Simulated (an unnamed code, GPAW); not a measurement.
# A C7 chain between two Pd chains: relaxation, then transmission at several levels, part 3 of 5

Aim: the conductance of a C7 chain between two Pd chains after relaxation, and whether geometry, basis or functional moves it most.

GPAW 26.7.0 and the unnamed code; unnamed-code plane waves; relaxation of the junction with the lead ends held; PAW set soft_1 (the session's first sound run).

So far, transmission at the Fermi level (one spin): step 3 (plane waves, PBE) 0.108.

## (4) Double-zeta polarised basis

The script solves lead and junction separately, takes H and S in the orbital basis, and joins semi-infinite leads through their self-energies; the dzp basis is the working standard.

This step: GPAW LCAO, PAW setups; Landauer transmission from Green's functions with principal layers (ASE), zero bias (GPAW 26.7.0).

Contents of run.py:

```python
import json
import numpy as np
from ase import Atoms
from ase.transport.calculators import TransportCalculator
from gpaw import GPAW, FermiDirac
from gpaw.lcao.tools import get_lcao_hamiltonian
from scipy.linalg import eigh

# The junction with lead layers at both ends, along the third cell vector
device = Atoms(
    ['Pd', 'Pd', 'Pd', 'Pd', 'Pd', 'Pd', 'Pd', 'Pd', 'C', 'C', 'C', 'C', 'C', 'C', 'C', 'Pd', 'Pd', 'Pd', 'Pd', 'Pd', 'Pd', 'Pd', 'Pd'],
    positions=[
        [4.50000, 4.50000, 1.25000],
        [4.50000, 4.50000, 3.75000],
        [4.50000, 4.50000, 6.25000],
        [4.50000, 4.50000, 8.75000],
        [4.50000, 4.50000, 11.25000],
        [4.50000, 4.50000, 13.75000],
        [4.93697, 4.46523, 16.30622],
        [3.96263, 4.50662, 18.75158],
        [4.31727, 4.49348, 20.57569],
        [4.42096, 4.49634, 21.86129],
        [4.46585, 4.50322, 23.16025],
        [4.49675, 4.51902, 24.44732],
        [4.52088, 4.54065, 25.73434],
        [4.54690, 4.58089, 27.03338],
        [4.59420, 4.66821, 28.31913],
        [4.74031, 4.96985, 30.14901],
        [4.33328, 4.13064, 32.61112],
        [4.50000, 4.50000, 35.17700],
        [4.50000, 4.50000, 37.67700],
        [4.50000, 4.50000, 40.17700],
        [4.50000, 4.50000, 42.67700],
        [4.50000, 4.50000, 45.17700],
        [4.50000, 4.50000, 47.67700]],
    cell=[[9.0, 0.0, 0.0], [0.0, 9.0, 0.0], [0.0, 0.0, 48.927]],
    pbc=True)

# One principal layer of the lead: the first 5 atoms of the device
lead = Atoms(
    ['Pd', 'Pd', 'Pd', 'Pd', 'Pd'],
    positions=[
        [4.50000, 4.50000, 1.25000],
        [4.50000, 4.50000, 3.75000],
        [4.50000, 4.50000, 6.25000],
        [4.50000, 4.50000, 8.75000],
        [4.50000, 4.50000, 11.25000]],
    cell=[[9.0, 0.0, 0.0], [0.0, 9.0, 0.0], [0.0, 0.0, 12.5]],
    pbc=True)

settings = dict(mode='lcao', basis='dzp', xc='PBE', h=0.2,
                occupations=FermiDirac(0.1), maxiter=250,
                mixer=dict(beta=0.1, nmaxold=8, weight=100.0),
                convergence=dict(density=0.0001))
energies = np.arange(-2, 2 + 1e-9, 0.025)
eta = 0.0001
n1, n2 = 1, 1
# k and -k transmit alike, so half of the mesh across the current serves
mesh = [(i, j) for i in range(n1) for j in range(n2) if (i, j) <= (-i % n1, -j % n2)]
weights = np.array([1 if (i, j) == (-i % n1, -j % n2) else 2 for i, j in mesh]) / (n1 * n2)


def ground_state(atoms, size, txt):
    atoms.calc = GPAW(kpts={'size': size, 'gamma': True}, symmetry={'tolerance': 1e-3}, txt=txt, **settings)
    atoms.get_potential_energy()
    return atoms.calc.get_fermi_level()


def blocks(atoms, fermi, points, nz, cells):
    """H - E_F S and S between cell 0 and the cells above it, at each point across the current."""
    kz = np.arange(nz) / nz
    calc = atoms.calc.fixed_density(kpts=[(*k, z) for k in points for z in kz], symmetry='off', txt=None)
    H, S = get_lcao_hamiltonian(calc)
    H = (H - fermi * S).reshape(len(H), len(points), nz, *S.shape[1:])
    S = S.reshape(H.shape[1:])
    phases = [np.exp(-2j * np.pi * kz * R) / nz for R in cells]
    return [(np.einsum('skzij,z->ksij', H, p), np.einsum('kzij,z->kij', S, p)) for p in phases]


def pair(a, b):
    return np.block([[a, b], [b.T.conj(), a]])


def count_channels(h, s, cells, nk=240):
    """Half the number of times that the lead's bands cross each energy, unfolded to its shortest repeat."""
    b = len(h) // cells
    bands = []
    for k in (np.arange(nk + 1) + 0.5) / nk:
        hk, sk = h[:b, :b].copy(), s[:b, :b].copy()
        for R in range(1, cells):
            phase, block = np.exp(2j * np.pi * k * R), slice(R * b, (R + 1) * b)
            hk += h[:b, block] * phase + (h[:b, block] * phase).T.conj()
            sk += s[:b, block] * phase + (s[:b, block] * phase).T.conj()
        w, u = eigh(sk)
        x = u[:, w > 1e-5] / w[w > 1e-5]**0.5  # drop near-dependent combinations
        bands.append(np.r_[eigh(x.T.conj() @ hk @ x, eigvals_only=True), [1e9] * (w <= 1e-5).sum()])
    below = np.array(bands)[:, :, None] < energies
    return (below[1:] != below[:-1]).sum((0, 1)) / 2


fermi_lead = ground_state(lead, (1, 1, 9), 'lead.txt')
fermi_device = ground_state(device, (1, 1, 2), 'device.txt')
T, channels, eigen, tail, misfit, shifts = [], [], [], 0.0, 0.0, []
for first in range(0, len(mesh), 210):
    points = [(i / n1, j / n2) for i, j in mesh[first:first + 210]]
    (H0k, S0k), (H1k, S1k), (H2k, _) = blocks(lead, fermi_lead, points, 5, range(3))
    [(Hk, Sk)] = blocks(device, fermi_device, points, 2, [0])
    tail = max(tail, abs(H2k).max())
    for H0, S0, H1, S1, H, S in zip(H0k, S0k, H1k, S1k, Hk, Sk):
        n = len(S0)
        # Shift the lead onto the potential of the device's first layer
        shift = ((H[:, 0, 0] - H0[:, 0, 0]) / S0[0, 0]).real.mean()
        shifts.append(shift)
        misfit = max(misfit, abs(H[:, :n, :n] - H0 - shift * S0).max())
        Tk, Ck, Ek = [], [], []
        for s in range(len(H)):
            t = s % len(H0)  # a lead without moments serves both spins
            h1, s1 = pair(H0[t] + shift * S0, H1[t] + shift * S1), pair(S0, S1)
            leads = dict(h1=h1, s1=s1, energies=energies, eta=eta, eta1=eta, eta2=eta)
            calc = TransportCalculator(h=H[s], s=S, eigenchannels=3, **leads)
            Tk.append(calc.get_transmission())
            Ek.append(np.sort(calc.eigenchannels_ne, axis=0)[::-1])
            Ck.append(count_channels(h1, s1, 10))
        T.append(Tk)
        channels.append(Ck)
        eigen.append(Ek)
T, channels = np.array(T), np.array(channels)
mean, open_channels = np.einsum('kse,k->se', T, weights), np.einsum('kse,k->se', channels, weights)

print(f'basis functions: device {len(S)}, principal layer {n}')
print(f'Fermi level: lead {fermi_lead:.4f} eV, device {fermi_device:.4f} eV; lead shifted by {np.mean(shifts):.4f} eV')
print(f'largest coupling past the next layer {tail:.2e} eV, largest misfit of the first layer {misfit:.3f} eV')
print('  E-E_F (eV)   ' + 'T (one spin)  channels')
for e, t, c in zip(energies, mean.T, open_channels.T):
    print(f'{e:10.3f}  ', *[f'{x:11.4e}' for x in t], *[f'{x:9.4f}' for x in c])

kT = 8.617333e-5 * 300
fine = np.linspace(energies[0], energies[-1], 4001)
both = np.exp(np.interp(fine, energies, np.log(np.maximum(mean.sum(0) * 2 / len(mean), 1e-30))))
fermi = lambda mu: 1 / (1 + np.exp(np.clip((fine - mu) / kT, -200, 200)))
slope = fermi(0) * (1 - fermi(0)) / kT
G = np.trapezoid(both * slope, fine) / 2
seebeck = -np.trapezoid(both * slope * fine, fine) / (2 * G * 300) * 1e6
print(f'conductance at 300 K: {G:.5g} G0 a cell; thermopower {seebeck:.4g} uV/K')
bias = [0.1, 0.2, 0.5, 1.0, 1.5, 2.0]
current = [38.74 * np.trapezoid(both * (fermi(V / 2) - fermi(-V / 2)), fine) for V in bias]
for V, I in zip(bias, current):
    print(f'current from the zero-bias T(E) at {V} V: {I:.5g} uA')
zero = abs(energies).argmin()
json.dump(dict(energies=energies.tolist(), T=mean.tolist(), channels=open_channels.tolist(), G=G, seebeck=seebeck,
               bias=bias, current=current, tail=tail, misfit=misfit, shift=np.mean(shifts), n_device=len(S), n_lead=n,
               fermi=[fermi_lead, fermi_device], energy=device.get_potential_energy(),
               moments=device.get_magnetic_moments().tolist(), mesh=mesh, weights=weights.tolist(),
               T_k=T[:, :, zero].tolist(), eigen=np.array(eigen[0]).tolist()), open('result.json', 'w'))
```

The run is started by

```console
$ OMP_NUM_THREADS=1 OPENBLAS_NUM_THREADS=1 python run.py
```

Log:

```text
basis functions: device 523, principal layer 135
Fermi level: lead -4.0202 eV, device -4.0984 eV; lead shifted by -0.0018 eV
largest coupling past the next layer 1.07e-04 eV, largest misfit of the first layer 0.021 eV
  E-E_F (eV)   T (one spin)  channels
    -2.000    5.0327e-01    3.0000
    -1.975    5.3219e-01    3.0000
    -1.950    5.6448e-01    3.0000
    -1.925    6.0045e-01    3.0000
    -1.900    6.3967e-01    3.0000
    -1.875    6.8394e-01    3.0000
    -1.850    7.3222e-01    3.0000
    -1.825    7.8489e-01    3.0000
    -1.800    8.4198e-01    3.0000
    -1.775    9.0331e-01    3.0000
    -1.750    9.6857e-01    3.0000
    -1.725    1.0372e+00    3.0000
    -1.700    1.1083e+00    3.0000
    -1.675    1.1809e+00    3.0000
    -1.650    1.2537e+00    3.0000
    -1.625    1.3250e+00    3.0000
[...]
1.825    3.4044e-05    1.0000
     1.850    3.0746e-05    1.0000
     1.875    2.7673e-05    1.0000
     1.900    2.4809e-05    1.0000
     1.925    2.2141e-05    1.0000
     1.950    1.9657e-05    1.0000
     1.975    1.7346e-05    1.0000
     2.000    1.5200e-05    1.0000
conductance at 300 K: 0.087216 G0 a cell; thermopower 37.8 uV/K
current from the zero-bias T(E) at 0.1 V: 0.6666 uA
current from the zero-bias T(E) at 0.2 V: 1.2821 uA
current from the zero-bias T(E) at 0.5 V: 2.9558 uA
current from the zero-bias T(E) at 1.0 V: 9.8132 uA
current from the zero-bias T(E) at 1.5 V: 26.456 uA
current from the zero-bias T(E) at 2.0 V: 35.563 uA
```

Numbers from this step:

- conductance: 0.08722 G₀
- largest coupling past the next principal layer: 1.07e-4 eV
- largest misfit of the first principal layer: 0.02110 eV
- shift that aligns the lead: -0.001836 eV
- basis functions of the junction: 523
- basis functions of a principal layer: 135
- transmission at the Fermi level (one spin): 0.09058

One spin. Table of transmission, zone mean by energy, zero at the Fermi level:

| energy (eV) | transmission, zone mean |
| --- | --- |
| -2.000 | 0.503 |
| -1.800 | 0.842 |
| -1.600 | 1.39 |
| -1.400 | 1.75 |
| -1.300 | 1.80 |
| -1.200 | 1.74 |
| -1.000 | 1.58 |
| -0.800 | 0.439 |
| -0.700 | 1.11 |
| -0.600 | 0.757 |
| -0.475 | 1.39 |
| -0.400 | 0.271 |
| -0.200 | 0.138 |
| 0.000 | 0.0906 |
| 0.200 | 9.4e-4 |
| 0.400 | 0.00473 |
| 0.600 | 0.530 |
| 0.800 | 0.00397 |
| 1.000 | 8.8e-4 |
| 1.200 | 3.4e-4 |
| 1.400 | 1.6e-4 |
| 1.600 | 7.8e-5 |
| 1.800 | 3.8e-5 |
| 2.000 | 1.5e-5 |

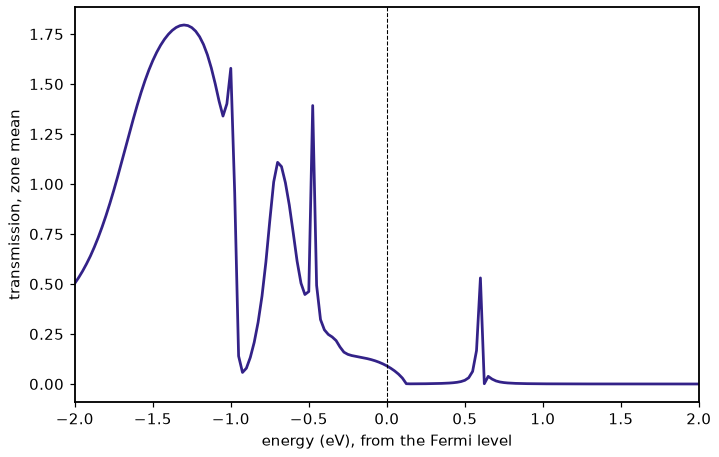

Transmission, zone mean, plotted against energy.

Crossings of the lead's bands, unfolded to its shortest repeat. Open channels, zone mean against energy, zero at the Fermi level:

| energy (eV) | open channels, zone mean |
| --- | --- |
| -2.0000 | 3 |
| -1.7500 | 3 |
| -1.5000 | 3 |
| -1.2500 | 3 |
| -1.0000 | 5 |
| -0.7500 | 5 |
| -0.5000 | 5 |
| -0.2500 | 4 |
| 0.0000 | 4 |
| 0.2500 | 1 |
| 0.5000 | 1 |
| 0.7500 | 1 |
| 1.0000 | 1 |
| 1.2500 | 1 |
| 1.5000 | 1 |
| 1.7500 | 1 |
| 2.0000 | 1 |

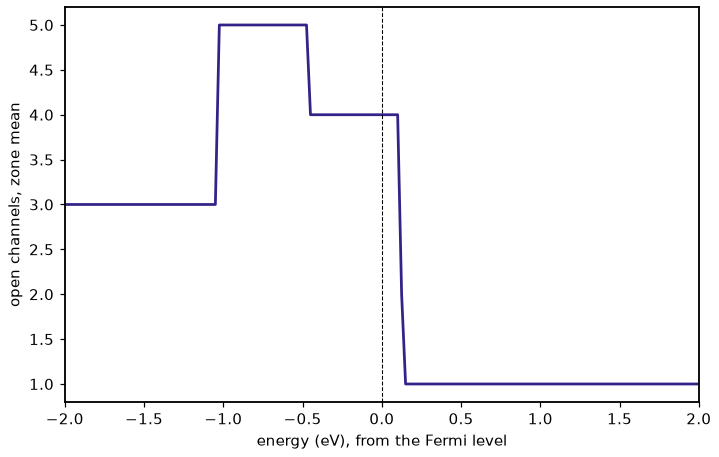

Open channels, zone mean against energy.

Not self-consistent under bias; the bias window is split evenly. Table of current through one cell, from the zero-bias transmission by bias:

| bias (V) | current through one cell, from the zero-bias transmission (μA) |
| --- | --- |
| 0.100 | 0.667 |
| 0.200 | 1.28 |
| 0.500 | 2.96 |
| 1.000 | 9.81 |
| 1.500 | 26.5 |
| 2.000 | 35.6 |

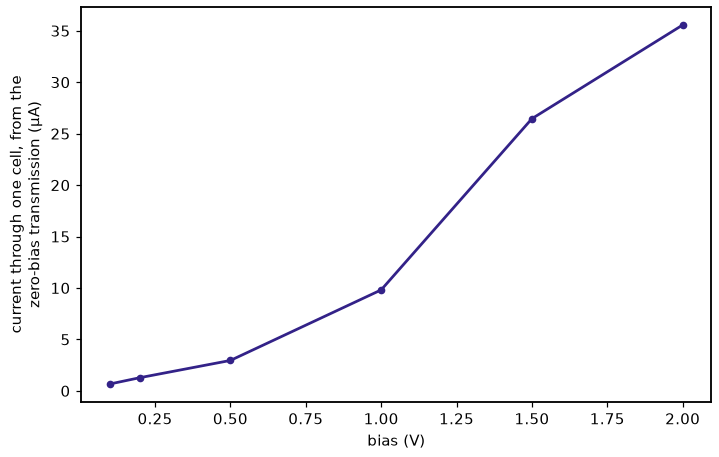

Current through one cell, from the zero-bias transmission, plotted against bias.

Table of transmission of the three most open eigenchannels by energy, zero at the Fermi level:

| energy (eV) | channel 1 | channel 2 | channel 3 |
| --- | --- | --- | --- |
| -2.000 | 0.379 | 0.124 | 5.2e-8 |
| -1.800 | 0.609 | 0.233 | 2.9e-7 |
| -1.600 | 0.828 | 0.566 | 1.5e-6 |
| -1.400 | 0.904 | 0.845 | 5.1e-6 |
| -1.200 | 0.882 | 0.855 | 7.4e-6 |
| -1.000 | 0.940 | 0.639 | 1.7e-6 |
| -0.800 | 0.247 | 0.193 | 8.9e-6 |
| -0.600 | 0.407 | 0.350 | 4.9e-6 |
| -0.400 | 0.165 | 0.106 | 1.7e-5 |
| -0.200 | 0.0844 | 0.0537 | 5.6e-5 |
| 0.000 | 0.0539 | 0.0366 | 1.1e-5 |
| 0.200 | 9.4e-4 | 1.0e-11 | 0 |
| 0.400 | 0.00473 | 0 | 0 |
| 0.600 | 0.530 | 0 | 0 |
| 0.800 | 0.00397 | 0 | 0 |
| 1.000 | 8.8e-4 | 0 | 0 |
| 1.200 | 3.4e-4 | 0 | 0 |
| 1.400 | 1.6e-4 | 0 | 0 |
| 1.600 | 7.8e-5 | 0 | 0 |

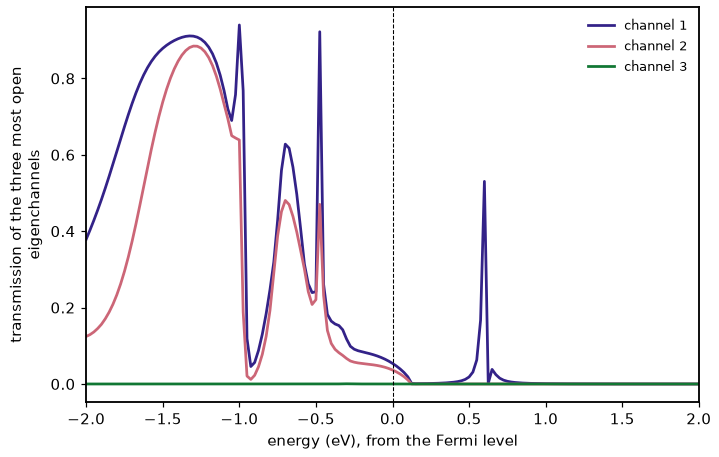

Transmission of the three most open eigenchannels, plotted against energy.

At the Fermi level T is 0.0906 against 0.108 in plane waves. Couplings past the next layer reach 1.1e-4 eV, small enough to drop; the matrix elements of the cell's first layer differ from the bulk lead's by up to 0.021 eV. That layer keeps its own values in the calculation, and only beyond it is the lead taken as perfect. The Fermi levels of lead and junction count from different zeros of potential, one for each periodic cell; with both set to zero, the small remaining shift is what aligns them. By hand: G = 0.08722 × 77.48 μS = 6.76 μS, a resistance of 148 kΩ; at 0.1 V a linear junction would pass 0.676 μA, and the integral over the bias window gives 0.667 μA.

## (5) GPAW, szp: basis = "szp(dzp)"

The second zeta is dropped, the polarisation orbitals stay.

Edit run.py of step 4 so:

```diff
@@ -50,3 +50,3 @@
 
-settings = dict(mode='lcao', basis='dzp', xc='PBE', h=0.2,
+settings = dict(mode='lcao', basis='szp(dzp)', xc='PBE', h=0.2,
                 occupations=FermiDirac(0.1), maxiter=250,
```

Log:

```text
basis functions: device 303, principal layer 75
Fermi level: lead -4.1832 eV, device -4.5506 eV; lead shifted by -0.0004 eV
largest coupling past the next layer 1.09e-04 eV, largest misfit of the first layer 0.064 eV
  E-E_F (eV)   T (one spin)  [channel counts left out]
    -2.000    5.3328e-01
    -1.975    5.8143e-01
    -1.950    6.3477e-01
[...]
1.975    3.8092e-05
     2.000    3.6302e-05
conductance at 300 K: 0.036623 G0 a cell; thermopower 92.74 uV/K
current from the zero-bias T(E) at 0.1 V: 0.28053 uA
current from the zero-bias T(E) at 0.2 V: 0.56024 uA
current from the zero-bias T(E) at 0.5 V: 1.5802 uA
current from the zero-bias T(E) at 1.0 V: 4.5792 uA
current from the zero-bias T(E) at 1.5 V: 11.118 uA
current from the zero-bias T(E) at 2.0 V: 22.336 uA
```

Numbers from this step:

```
conductance                                    : 0.03662 G₀
largest coupling past the next principal layer : 1.09e-4 eV
largest misfit of the first principal layer    : 0.06417 eV
shift that aligns the lead                     : -4.38e-4 eV
basis functions of the junction                : 303
basis functions of a principal layer           : 75
transmission at the Fermi level (one spin)     : 0.04188
```

One spin. Table of transmission, zone mean by energy, zero at the Fermi level:

| energy (eV) | transmission, zone mean |
| --- | --- |
| -2.000 | 0.533 |
| -1.800 | 1.08 |
| -1.600 | 1.76 |
| -1.450 | 1.91 |
| -1.400 | 1.87 |
| -1.200 | 0.710 |
| -1.000 | 0.297 |
| -0.850 | 0.765 |
| -0.800 | 0.692 |
| -0.600 | 1.14 |
| -0.400 | 0.102 |
| -0.200 | 0.0821 |
| 0.000 | 0.0419 |
| 0.200 | 0.00229 |
| 0.350 | 0.427 |
| 0.400 | 0.0322 |
| 0.600 | 0.00207 |
| 0.800 | 6.9e-4 |
| 1.000 | 3.3e-4 |
| 1.200 | 1.8e-4 |
| 1.400 | 1.2e-4 |
| 1.600 | 7.7e-5 |
| 1.800 | 5.3e-5 |
| 2.000 | 3.6e-5 |

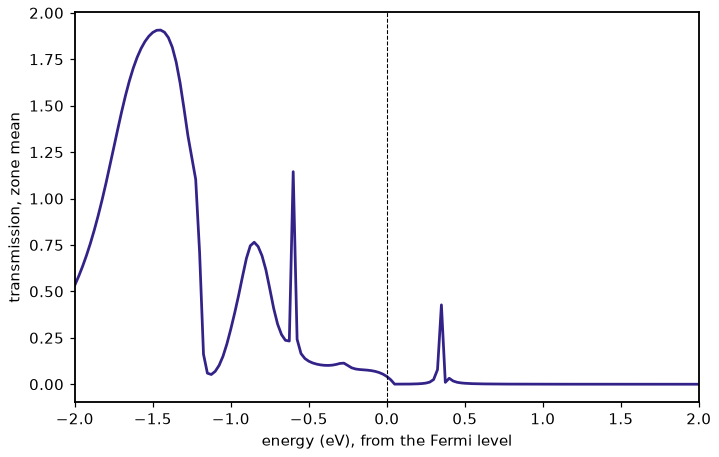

Transmission, zone mean, plotted against energy.

The conductance, 0.0366 G₀, lies 58 % below that of the dzp run.

## (6) GPAW, sz: basis = "sz(dzp)"

The minimal basis is the cheapest rung: no second zeta and no polarisation.

Edit run.py of step 5 so:

```diff
@@ -50,3 +50,3 @@
 
-settings = dict(mode='lcao', basis='szp(dzp)', xc='PBE', h=0.2,
+settings = dict(mode='lcao', basis='sz(dzp)', xc='PBE', h=0.2,
                 occupations=FermiDirac(0.1), maxiter=250,
```

Log:

```text
basis functions: device 220, principal layer 60
Fermi level: lead -4.1979 eV, device -4.6451 eV; lead shifted by -0.0010 eV
largest coupling past the next layer 1.09e-04 eV, largest misfit of the first layer 0.042 eV
  E-E_F (eV)   T (one spin)  [channel counts left out]
    -2.000    7.9080e-01
    -1.975    8.6173e-01
    -1.950    9.3730e-01
[...]
1.975    2.6400e-05
     2.000    2.4827e-05
conductance at 300 K: 0.052445 G0 a cell; thermopower 77.44 uV/K
current from the zero-bias T(E) at 0.1 V: 0.39713 uA
current from the zero-bias T(E) at 0.2 V: 0.76982 uA
current from the zero-bias T(E) at 0.5 V: 2.0849 uA
current from the zero-bias T(E) at 1.0 V: 4.9017 uA
current from the zero-bias T(E) at 1.5 V: 11.487 uA
current from the zero-bias T(E) at 2.0 V: 20.748 uA
```

Numbers from this step:

* conductance: 0.05245 G₀
* largest misfit of the first principal layer: 0.04214 eV
* shift that aligns the lead: -9.54e-4 eV
* basis functions of the junction: 220
* basis functions of a principal layer: 60
* transmission at the Fermi level (one spin): 0.06002

The conductance, 0.0524 G₀, lies 40 % below that of the dzp run.

## (7) revPBE in the dzp basis: xc = "revPBE"

Back in the dzp basis, the functional changes from PBE to revPBE, to set the spread between functionals beside that between bases.

Edit run.py of step 6 so:

```diff
@@ -50,3 +50,3 @@
 
-settings = dict(mode='lcao', basis='sz(dzp)', xc='PBE', h=0.2,
+settings = dict(mode='lcao', basis='dzp', xc='revPBE', h=0.2,
                 occupations=FermiDirac(0.1), maxiter=250,
```

Log:

```text
basis functions: device 523, principal layer 135
Fermi level: lead -3.8734 eV, device -3.9603 eV; lead shifted by -0.0032 eV
largest coupling past the next layer 1.03e-04 eV, largest misfit of the first layer 0.027 eV
  E-E_F (eV)   T (one spin)  [channel counts left out]
    -2.000    5.0564e-01
    -1.975    5.3532e-01
    -1.950    5.6842e-01
[...]
1.975    1.7182e-05
     2.000    1.5050e-05
conductance at 300 K: 0.081255 G0 a cell; thermopower 39.92 uV/K
current from the zero-bias T(E) at 0.1 V: 0.62097 uA
current from the zero-bias T(E) at 0.2 V: 1.1953 uA
current from the zero-bias T(E) at 0.5 V: 2.7911 uA
current from the zero-bias T(E) at 1.0 V: 7.9035 uA
current from the zero-bias T(E) at 1.5 V: 23.571 uA
current from the zero-bias T(E) at 2.0 V: 32.551 uA
```

This step gave:

```
conductance                                    : 0.08125 G₀
largest coupling past the next principal layer : 1.03e-4 eV
largest misfit of the first principal layer    : 0.02729 eV
shift that aligns the lead                     : -0.003169 eV
basis functions of the junction                : 523
basis functions of a principal layer           : 135
transmission at the Fermi level (one spin)     : 0.08441
```

The conductance, 0.0813 G₀, lies 6.8 % below that of the dzp run.

(Continued in part 4 of 5.)

[Logs are printed without paths, hosts, clocks, repeated set-up lines and the standing remarks that a program may print on its own settings, such as how far it seeks lower states.]

[Hosts, paths, dates, database ids (printed as entryN), source tags and the programs' standing remarks are cut or masked in the printed files.]
